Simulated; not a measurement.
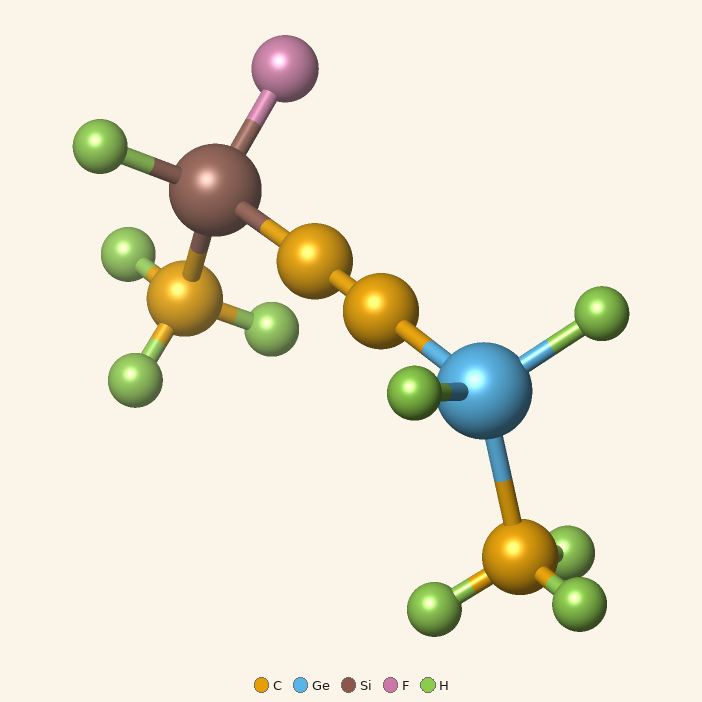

Computed geometry: PBE-D4/def2-SVP optimisation. No frequency run is at hand to confirm it as a minimum. Method: RKS PBE-D4/def2-SVP.

What does the calculation give?

The species is C4H9FGeSi (`[CH3][GeH2][C]#C[Si@H](C)F`).
- dipole moment: 2.73 D
- dispersion correction: −33.9 kJ/mol

The run behind this (16 atoms in its input) needed 28 s of wall time on one NVIDIA H100 GPU, with 3 threads (processor not recorded). The GPU was shared, so the time is rough. The program was a development build.
